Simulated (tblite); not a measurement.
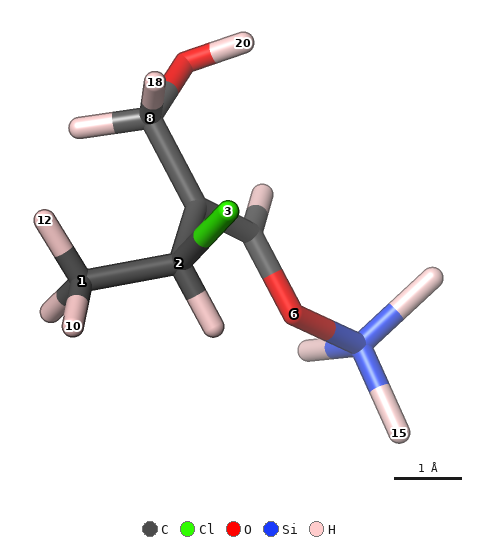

*The structure as given in the input (stick view, seen at a tilt; atoms are numbered from 1 in the order of the input).*

Bond lengths as drawn: C–C 1.35 to 1.52 Å, C–Cl 1.80 Å, C–H 1.09 to 1.10 Å, C–O 1.37 to 1.42 Å, H–O 0.97 Å, H–Si 1.48 to 1.50 Å and O–Si 1.67 Å.

**Run report: C5H11ClO2Si, geometry relaxation (part 1 of 2)**

System: C5H11ClO2Si.
Method: GFN2-xTB geometry optimisation, gas phase (tblite 0.8.0).

It belongs to a series of runs on one base structure; here: H on C replaced by CH2OH.

Input:
```
{"job": {"kind": "relax", "xc": "GFN2-xTB", "basis": "xTB"}, "charge": 0, "multiplicity": 1}
C     -2.382800    -0.281300    -1.079300
C     -1.306000    -0.813400    -0.166900
Cl    -2.041500    -1.642600     1.252300
C     -0.336300     0.254700     0.320600
C      0.991400     0.134500     0.139000
O      1.560400    -0.940100    -0.501300
Si     3.216500    -1.030600    -0.704700
C     -0.941500     1.451300     1.018200
O      0.039300     2.225000     1.684000
H     -3.013600    -1.097300    -1.461600
H     -1.955200     0.238000    -1.939600
H     -3.061700     0.420200    -0.563500
H     -0.777800    -1.606600    -0.690300
H      1.689900     0.906400     0.450600
H      3.561100    -2.298900    -1.375800
H      3.884400    -0.975000     0.634800
H      3.685700     0.109800    -1.525100
H     -1.696500     1.149200     1.757300
H     -1.435900     2.093100     0.280900
H      0.314800     1.714200     2.467100
```

The first line tells a small driver script what to run in tblite; the rest is the geometry in Å.

Command:
```bash
OMP_NUM_THREADS=1 python <driver script> task.json out
```

Log:
```
step      E/eV     max force
  0    -836.91442    1.072
  1    -836.96926    0.598
  2    -837.00369    0.432
  3    -837.02681    0.377
  4    -837.04151    0.353
  5    -837.05578    0.318
  6    -837.07064    0.273
  7    -837.08052    0.228
  8    -837.08585    0.172
  9    -837.08948    0.169
 10    -837.09343    0.166
 11    -837.09824    0.165
 12    -837.10264    0.156
 13    -837.10558    0.125
 14    -837.10748    0.102
 15    -837.10913    0.098
 16    -837.11077    0.126
 17    -837.11231    0.092
 18    -837.11368    0.087
 19    -837.11504    0.090
 20    -837.11650    0.127
 21    -837.11795    0.121
 22    -837.11922    0.089
 23    -837.12036    0.078
 24    -837.12156    0.120
 25    -837.12294    0.156
 26    -837.12426    0.122
 27    -837.12531    0.068
 28    -837.12618    0.064
 29    -837.12702    0.094
 30    -837.12783    0.085
 31    -837.12852    0.052
 32    -837.12909    0.053
 33    -837.12966    0.087
 34    -837.13030    0.102
 35    -837.13092    0.074
 36    -837.13149    0.050
 37    -837.13211    0.063
 38    -837.13292    0.104
 39    -837.13388    0.113
 40    -837.13469    0.073
 41    -837.13518    0.050
 42    -837.13550    0.048
 43    -837.13580    0.051
 44    -837.13607    0.036
 45    -837.13624    0.029
 46    -837.13637    0.025
 47    -837.13651    0.038
 48    -837.13667    0.038
 49    -837.13680    0.025
 50    -837.13688    0.019
 51    -837.13693    0.016
 52    -837.13700    0.019
 53    -837.13706    0.021
 54    -837.13711    0.021
 55    -837.13715    0.017
 56    -837.13719    0.015
 57    -837.13723    0.015
 58    -837.13727    0.014
 59    -837.13729    0.012
 60    -837.13731    0.011
 61    -837.13733    0.012
 62    -837.13735    0.013
 63    -837.13737    0.012
 64    -837.13739    0.012
 65    -837.13741    0.010
 66    -837.13743    0.009
```

Trajectory as extended XYZ (Å, eV, eV/Å), 24 of the 67 frames kept, from step=0 to step=66:
```
20
Properties=species:S:1:pos:R:3:forces:R:3 step=0 energy=-836.91442
C    -2.3828   -0.2813   -1.0793   -1.0240   0.2960  -0.1150
C    -1.3060   -0.8134   -0.1669    0.5400   0.3360   0.0560
Cl   -2.0415   -1.6426    1.2523   -0.0790   0.1210   0.0560
C    -0.3363    0.2547    0.3206    0.2200  -0.6610  -0.3040
C     0.9914    0.1345    0.1390   -0.5610  -0.4060  -0.2920
O     1.5604   -0.9401   -0.5013    0.6550   0.5320   0.2560
Si    3.2165   -1.0306   -0.7047    0.1020  -0.0900   0.1690
C    -0.9415    1.4513    1.0182    0.3840   0.0520   0.2570
O     0.0393    2.2250    1.6840   -0.1360  -0.2210   0.2560
H    -3.0136   -1.0973   -1.4616    0.2780   0.1650   0.1520
H    -1.9552    0.2380   -1.9396    0.1090  -0.0980   0.1820
H    -3.0617    0.4202   -0.5635    0.3740  -0.2660  -0.1220
H    -0.7778   -1.6066   -0.6903    0.3360  -0.0280   0.0030
H     1.6899    0.9064    0.4506   -0.3050  -0.0760   0.0520
H     3.5611   -2.2989   -1.3758   -0.4800   0.3120   0.2050
H     3.8844   -0.9750    0.6348   -0.3070   0.0200  -0.4500
H     3.6857    0.1098   -1.5251   -0.1850  -0.1820   0.1970
H    -1.6965    1.1492    1.7573   -0.0820  -0.2370  -0.2070
H    -1.4359    2.0931    0.2809    0.1750   0.1050   0.0630
H     0.3148    1.7142    2.4671   -0.0130   0.3250  -0.4140
20
Properties=species:S:1:pos:R:3:forces:R:3 step=3 energy=-837.02681
C    -2.4064   -0.2732   -1.0822    0.3420  -0.1190   0.1060
C    -1.2952   -0.8029   -0.1775   -0.1840  -0.2150  -0.0740
Cl   -2.0456   -1.6320    1.2547   -0.0010   0.1220  -0.0580
C    -0.3344    0.2311    0.3107   -0.2220   0.1620   0.0360
C     0.9788    0.1196    0.1241    0.2960   0.0640   0.0040
O     1.6016   -0.9151   -0.4896   -0.0820  -0.1050  -0.0510
Si    3.2259   -1.0308   -0.6962    0.1180   0.1420  -0.0840
C    -0.9243    1.4439    1.0238   -0.0830  -0.1530  -0.1540
O     0.0300    2.2256    1.6873    0.0020   0.0780  -0.0190
H    -3.0039   -1.0960   -1.4549   -0.0820  -0.1170  -0.0100
H    -1.9505    0.2327   -1.9280    0.0290   0.0630  -0.0550
H    -3.0519    0.4172   -0.5605   -0.0980   0.1360   0.1460
H    -0.7560   -1.6043   -0.6891    0.0960   0.0770  -0.0020
H     1.6592    0.8982    0.4542   -0.2490   0.0830   0.1100
H     3.5240   -2.2820   -1.3633   -0.3410  -0.1120  -0.0140
H     3.8664   -0.9733    0.6098    0.0750   0.0280   0.1690
H     3.6736    0.0984   -1.5118    0.0020   0.0610   0.0000
H    -1.7002    1.1303    1.7403    0.0290  -0.2000  -0.1580
H    -1.4177    2.0972    0.2894    0.2010  -0.0280   0.0540
H     0.3214    1.7260    2.4558    0.1500   0.0320   0.0560
20
Properties=species:S:1:pos:R:3:forces:R:3 step=6 energy=-837.07064
C    -2.3975   -0.2776   -1.0772   -0.2350   0.0530  -0.0820
C    -1.2993   -0.8157   -0.1844    0.2100   0.0890   0.1250
Cl   -2.0496   -1.6124    1.2503   -0.0340  -0.0420   0.0300
C    -0.3377    0.2258    0.3006    0.1000  -0.0920  -0.0840
C     0.9789    0.1159    0.1178   -0.0860  -0.0050   0.0470
O     1.6166   -0.9116   -0.4888   -0.1320   0.0270  -0.0010
Si    3.2415   -1.0178   -0.6971   -0.1140  -0.0600   0.0860
C    -0.9187    1.4267    1.0159    0.0550   0.0940   0.0680
O     0.0221    2.2283    1.6876   -0.0070  -0.1590   0.0500
H    -3.0049   -1.1036   -1.4499    0.0190   0.1090   0.0280
H    -1.9451    0.2356   -1.9251   -0.0330  -0.0140   0.0240
H    -3.0490    0.4233   -0.5459    0.1810  -0.1790  -0.0770
H    -0.7302   -1.5969   -0.6905   -0.0250  -0.0780  -0.0340
H     1.6165    0.9102    0.4728    0.0850   0.1440   0.0720
H     3.4556   -2.2876   -1.3583   -0.2150  -0.1000  -0.0300
H     3.8669   -0.9683    0.6175    0.1210   0.0250   0.1230
H     3.6700    0.1057   -1.5083    0.1220   0.2090  -0.1260
H    -1.7002    1.0925    1.7113   -0.0160  -0.0890  -0.0120
H    -1.3853    2.0994    0.2952   -0.0540   0.0440  -0.1670
H     0.3443    1.7387    2.4533    0.0570   0.0270  -0.0380
20
Properties=species:S:1:pos:R:3:forces:R:3 step=9 energy=-837.08948
C    -2.3979   -0.2800   -1.0790    0.1050  -0.0400   0.0050
C    -1.2909   -0.8178   -0.1842   -0.0170  -0.0010  -0.0710
Cl   -2.0538   -1.6072    1.2507    0.0180  -0.0470   0.0030
C    -0.3347    0.2232    0.2934   -0.0090   0.0580   0.0500
C     0.9801    0.1186    0.1211    0.0480   0.0750   0.0450
O     1.6132   -0.9074   -0.4885    0.0560   0.1020   0.0460
Si    3.2405   -1.0134   -0.6924   -0.0060   0.0340   0.0000
C    -0.9158    1.4233    1.0126   -0.0350   0.0030  -0.0340
O     0.0192    2.2204    1.6901    0.0190   0.0230   0.0010
H    -3.0070   -1.1008   -1.4468   -0.0280  -0.0030  -0.0240
H    -1.9462    0.2364   -1.9232   -0.0210  -0.0080  -0.0310
H    -3.0363    0.4150   -0.5416    0.0050  -0.0010   0.0340
H    -0.7222   -1.6000   -0.6931   -0.0700  -0.0550   0.0180
H     1.6027    0.9262    0.4868    0.0970  -0.0290  -0.0300
H     3.3992   -2.2979   -1.3574   -0.1520   0.0590   0.0440
H     3.8783   -0.9633    0.6305    0.0100   0.0100  -0.1070
H     3.6785    0.1236   -1.5143    0.0190  -0.0880   0.0790
H    -1.7009    1.0670    1.6951   -0.0040   0.0440  -0.0030
H    -1.3733    2.1018    0.2847   -0.0410  -0.0410  -0.0260
H     0.3621    1.7430    2.4523    0.0050  -0.0940   0.0020
20
Properties=species:S:1:pos:R:3:forces:R:3 step=11 energy=-837.09824
C    -2.3935   -0.2834   -1.0811    0.1130  -0.0250   0.0350
C    -1.2842   -0.8159   -0.1887   -0.0940  -0.1330   0.0240
Cl   -2.0541   -1.6118    1.2521    0.0700   0.0240  -0.0780
C    -0.3319    0.2260    0.2941   -0.0490   0.0510   0.0180
C     0.9836    0.1275    0.1283    0.0410   0.0790   0.0180
O     1.6145   -0.8939   -0.4832    0.0350   0.0070   0.0190
Si    3.2363   -1.0101   -0.6887    0.0820   0.0640  -0.0690
C    -0.9173    1.4252    1.0097   -0.0380  -0.0410  -0.0290
O     0.0202    2.2157    1.6928   -0.0210   0.0720  -0.0170
H    -3.0100   -1.0972   -1.4476   -0.0140  -0.0810  -0.0300
H    -1.9497    0.2353   -1.9253    0.0260   0.0200  -0.0840
H    -3.0263    0.4070   -0.5388   -0.0790   0.1050   0.0850
H    -0.7278   -1.6093   -0.6929    0.0040  -0.0060   0.0210
H     1.6112    0.9322    0.4901    0.0540   0.0060   0.0030
H     3.3577   -2.2973   -1.3531   -0.1070   0.0410   0.0310
H     3.8866   -0.9599    0.6263    0.0130  -0.0020  -0.0780
H     3.6869    0.1255   -1.5110    0.0010  -0.1290   0.0950
H    -1.7020    1.0612    1.6892   -0.0100   0.0950  -0.0050
H    -1.3753    2.0992    0.2739    0.0160  -0.0500   0.0850
H     0.3699    1.7348    2.4507   -0.0420  -0.0990  -0.0420
20
Properties=species:S:1:pos:R:3:forces:R:3 step=14 energy=-837.10748
C    -2.3870   -0.2866   -1.0820   -0.0680   0.0320   0.0000
C    -1.2806   -0.8230   -0.1901    0.0280   0.0170   0.0180
Cl   -2.0481   -1.6141    1.2468    0.0300   0.0020  -0.0080
C    -0.3303    0.2286    0.2940    0.0180  -0.0360  -0.0090
C     0.9880    0.1424    0.1361   -0.0150  -0.0080  -0.0270
O     1.6209   -0.8763   -0.4744   -0.0160  -0.0240   0.0050
Si    3.2374   -1.0036   -0.6889   -0.0180  -0.0480   0.0080
C    -0.9197    1.4241    1.0062   -0.0050  -0.0030   0.0270
O     0.0168    2.2143    1.6953   -0.0560  -0.0120   0.0010
H    -3.0115   -1.0987   -1.4495    0.0540  -0.0040   0.0190
H    -1.9508    0.2343   -1.9327    0.0140  -0.0240   0.0250
H    -3.0186    0.4051   -0.5297    0.0050   0.0150  -0.0250
H    -0.7296   -1.6206   -0.6913    0.0670   0.0180  -0.0020
H     1.6226    0.9420    0.4961   -0.0310   0.0450   0.0240
H     3.2954   -2.2936   -1.3453   -0.0220  -0.0450  -0.0270
H     3.8986   -0.9563    0.6149    0.0610  -0.0190   0.0170
H     3.6984    0.1189   -1.5009    0.0660   0.0320  -0.0530
H    -1.7063    1.0622    1.6817   -0.0490   0.0710   0.0440
H    -1.3751    2.0939    0.2696   -0.0090   0.0340   0.0370
H     0.3744    1.7176    2.4411   -0.0540  -0.0420  -0.0760
20
Properties=species:S:1:pos:R:3:forces:R:3 step=17 energy=-837.11231
C    -2.3876   -0.2852   -1.0807    0.0560  -0.0290   0.0120
C    -1.2774   -0.8253   -0.1898    0.0400   0.0680  -0.0470
Cl   -2.0399   -1.6155    1.2431   -0.0080  -0.0360   0.0540
C    -0.3295    0.2281    0.2950   -0.0230   0.0450   0.0390
C     0.9896    0.1499    0.1365   -0.0180  -0.0100   0.0190
O     1.6223   -0.8718   -0.4695    0.0220   0.0340   0.0090
Si    3.2376   -1.0059   -0.6898    0.0110  -0.0110   0.0020
C    -0.9246    1.4226    1.0070   -0.0590   0.0350  -0.0110
O     0.0071    2.2142    1.6961   -0.0010  -0.0130   0.0180
H    -3.0052   -1.1020   -1.4480    0.0020   0.0100   0.0260
H    -1.9490    0.2308   -1.9335    0.0010  -0.0070   0.0370
H    -3.0171    0.4090   -0.5282    0.0170  -0.0270  -0.0450
H    -0.7210   -1.6216   -0.6905    0.0180   0.0550  -0.0120
H     1.6231    0.9517    0.5011   -0.0690  -0.0180  -0.0210
H     3.2646   -2.2983   -1.3457    0.0100  -0.0260  -0.0190
H     3.9134   -0.9583    0.6100    0.0210  -0.0330  -0.0270
H     3.7132    0.1163   -1.5021    0.0210  -0.0360  -0.0180
H    -1.7157    1.0755    1.6855   -0.0290  -0.0190   0.0080
H    -1.3770    2.0960    0.2743   -0.0400   0.0380  -0.0490
H     0.3679    1.7006    2.4263    0.0260  -0.0220   0.0230
20
Properties=species:S:1:pos:R:3:forces:R:3 step=20 energy=-837.11650
C    -2.3820   -0.2875   -1.0785    0.0210  -0.0120  -0.0120
C    -1.2694   -0.8197   -0.1921   -0.0550  -0.0690   0.0910
Cl   -2.0319   -1.6218    1.2460    0.0340   0.0030  -0.0310
C    -0.3322    0.2341    0.3004   -0.0380   0.0360  -0.0170
C     0.9872    0.1559    0.1405   -0.0200   0.0260   0.0370
O     1.6259   -0.8626   -0.4634    0.0010   0.0270   0.0080
Si    3.2393   -1.0106   -0.6914    0.0120  -0.0020  -0.0350
C    -0.9372    1.4278    1.0071   -0.0030   0.0300   0.0000
O    -0.0025    2.2119    1.7005    0.0010   0.0150   0.0390
H    -2.9988   -1.1042   -1.4426   -0.0170  -0.0360   0.0060
H    -1.9461    0.2271   -1.9304    0.0350   0.0230  -0.0460
H    -3.0131    0.4084   -0.5333   -0.0090   0.0000   0.0170
H    -0.7097   -1.6137   -0.6918    0.0200   0.0500  -0.0090
H     1.6149    0.9597    0.5033    0.0020   0.0370   0.0090
H     3.2387   -2.3058   -1.3489    0.0250   0.0280   0.0090
H     3.9308   -0.9661    0.6011   -0.0030  -0.0440  -0.0340
H     3.7305    0.1074   -1.5062   -0.0170  -0.0820   0.0060
H    -1.7292    1.0855    1.6895   -0.0080  -0.0390  -0.0640
H    -1.3857    2.1034    0.2716   -0.0140  -0.0020  -0.0040
H     0.3653    1.6815    2.4155    0.0310   0.0090   0.0300
20
Properties=species:S:1:pos:R:3:forces:R:3 step=23 energy=-837.12036
C    -2.3757   -0.2912   -1.0783   -0.0600   0.0120  -0.0150
C    -1.2674   -0.8203   -0.1854    0.0110   0.0270  -0.0270
Cl   -2.0209   -1.6278    1.2465    0.0090  -0.0240  -0.0040
C    -0.3388    0.2432    0.3030    0.0350  -0.0220  -0.0150
C     0.9818    0.1646    0.1483    0.0170   0.0500  -0.0050
O     1.6304   -0.8485   -0.4557   -0.0420   0.0150   0.0240
Si    3.2407   -1.0159   -0.6954   -0.0710  -0.0140   0.0300
C    -0.9482    1.4359    1.0072    0.0440  -0.0210   0.0100
O    -0.0125    2.2115    1.7110   -0.0370   0.0120   0.0330
H    -2.9943   -1.1105   -1.4362    0.0110  -0.0050  -0.0210
H    -1.9386    0.2252   -1.9313    0.0080  -0.0420   0.0060
H    -3.0092    0.4065   -0.5365    0.0010  -0.0100   0.0100
H    -0.6947   -1.5987   -0.6940    0.0060  -0.0120   0.0200
H     1.6042    0.9730    0.5072    0.0360   0.0640   0.0240
H     3.2165   -2.3099   -1.3510    0.0250  -0.0060  -0.0090
H     3.9463   -0.9805    0.5879    0.0000  -0.0470  -0.0010
H     3.7445    0.0889   -1.5111    0.0020  -0.0040  -0.0520
H    -1.7435    1.0869    1.6826   -0.0080  -0.0080  -0.0500
H    -1.3942    2.1114    0.2686    0.0240   0.0030   0.0460
H     0.3683    1.6668    2.4097   -0.0090   0.0320  -0.0030
20
Properties=species:S:1:pos:R:3:forces:R:3 step=26 energy=-837.12426
C    -2.3749   -0.2946   -1.0797    0.0490  -0.0260   0.0350
C    -1.2643   -0.8180   -0.1827    0.0720   0.0620  -0.0770
Cl   -2.0071   -1.6382    1.2450   -0.0020  -0.0130   0.0040
C    -0.3410    0.2522    0.3042    0.0250   0.0440   0.0340
C     0.9808    0.1841    0.1565    0.0360   0.0260  -0.0220
O     1.6281   -0.8312   -0.4436    0.0200   0.0010   0.0070
Si    3.2320   -1.0223   -0.6964    0.0210   0.0090  -0.0060
C    -0.9539    1.4409    1.0082   -0.0420  -0.0080   0.0050
O    -0.0293    2.2141    1.7278   -0.0340   0.0070   0.0050
H    -2.9891   -1.1188   -1.4340    0.0030   0.0160  -0.0240
H    -1.9299    0.2165   -1.9327   -0.0430  -0.0390   0.0230
H    -3.0065    0.4036   -0.5372   -0.0190  -0.0030  -0.0200
H    -0.6790   -1.5856   -0.6929   -0.0180  -0.0450   0.0050
H     1.6000    0.9980    0.5152   -0.0010  -0.0060  -0.0110
H     3.1963   -2.3146   -1.3543   -0.0080  -0.0180  -0.0080
H     3.9620   -1.0044    0.5736   -0.0290  -0.0310   0.0100
H     3.7579    0.0662   -1.5240   -0.0390  -0.0150  -0.0190
H    -1.7596    1.0857    1.6661   -0.0140  -0.0170   0.0310
H    -1.3983    2.1201    0.2731    0.0430   0.0330   0.0060
H     0.3707    1.6568    2.4049   -0.0180   0.0220   0.0230
20
Properties=species:S:1:pos:R:3:forces:R:3 step=29 energy=-837.12702
C    -2.3710   -0.2991   -1.0775    0.0100   0.0030  -0.0110
C    -1.2538   -0.8110   -0.1864   -0.0100  -0.0620   0.0700
Cl   -1.9964   -1.6459    1.2428    0.0370   0.0360  -0.0350
C    -0.3388    0.2626    0.3074   -0.0010   0.0020  -0.0220
C     0.9836    0.2007    0.1596    0.0000  -0.0110   0.0030
O     1.6293   -0.8185   -0.4344    0.0360   0.0070  -0.0150
Si    3.2282   -1.0273   -0.6982    0.0380  -0.0270  -0.0250
C    -0.9620    1.4444    1.0106   -0.0130   0.0240   0.0150
O    -0.0458    2.2169    1.7414   -0.0120   0.0110   0.0250
H    -2.9843   -1.1228   -1.4349    0.0170  -0.0130   0.0210
H    -1.9290    0.2062   -1.9325   -0.0160   0.0310  -0.0440
H    -3.0063    0.4004   -0.5404    0.0030  -0.0150  -0.0090
H    -0.6698   -1.5822   -0.6919    0.0130  -0.0070  -0.0160
H     1.5989    1.0160    0.5197    0.0310   0.0010  -0.0140
H     3.1817   -2.3198   -1.3573   -0.0260  -0.0060   0.0020
H     3.9685   -1.0256    0.5652   -0.0280  -0.0130   0.0190
H     3.7616    0.0488   -1.5360   -0.0370   0.0040  -0.0090
H    -1.7731    1.0825    1.6584   -0.0100  -0.0050   0.0300
H    -1.3959    2.1306    0.2769    0.0020   0.0220  -0.0150
H     0.3692    1.6537    2.4046   -0.0320   0.0160   0.0300
20
Properties=species:S:1:pos:R:3:forces:R:3 step=32 energy=-837.12909
C    -2.3653   -0.3030   -1.0772   -0.0120   0.0070  -0.0340
C    -1.2455   -0.8112   -0.1842   -0.0070   0.0220  -0.0340
Cl   -1.9832   -1.6477    1.2381    0.0050   0.0030   0.0380
C    -0.3369    0.2714    0.3080    0.0050  -0.0230  -0.0010
C     0.9867    0.2130    0.1621   -0.0020  -0.0070   0.0060
O     1.6357   -0.8066   -0.4288   -0.0120   0.0100  -0.0130
Si    3.2301   -1.0342   -0.7023   -0.0210  -0.0080   0.0100
C    -0.9702    1.4492    1.0139    0.0320  -0.0090  -0.0100
O    -0.0615    2.2208    1.7558   -0.0060   0.0000   0.0160
H    -2.9777   -1.1282   -1.4325    0.0220  -0.0310   0.0270
H    -1.9310    0.2017   -1.9373    0.0080   0.0220  -0.0130
H    -3.0053    0.3957   -0.5440    0.0250  -0.0170   0.0070
H    -0.6600   -1.5804   -0.6930    0.0220   0.0280   0.0000
H     1.6010    1.0303    0.5211    0.0190  -0.0060  -0.0180
H     3.1633   -2.3259   -1.3597   -0.0200  -0.0240  -0.0080
H     3.9698   -1.0446    0.5611   -0.0070  -0.0020   0.0100
H     3.7596    0.0358   -1.5473   -0.0030   0.0210  -0.0140
H    -1.7849    1.0792    1.6555    0.0220   0.0300  -0.0230
H    -1.3931    2.1420    0.2786   -0.0300  -0.0200   0.0160
H     0.3632    1.6534    2.4090   -0.0390   0.0070   0.0350
```

Run time: the GFN2-xTB geometry optimisation behind this (20 atoms in its input) needed 0.64 s (wall time) on one thread of Arm Neoverse V1, with a peak memory of 0.18 GiB. The host was shared with other jobs.
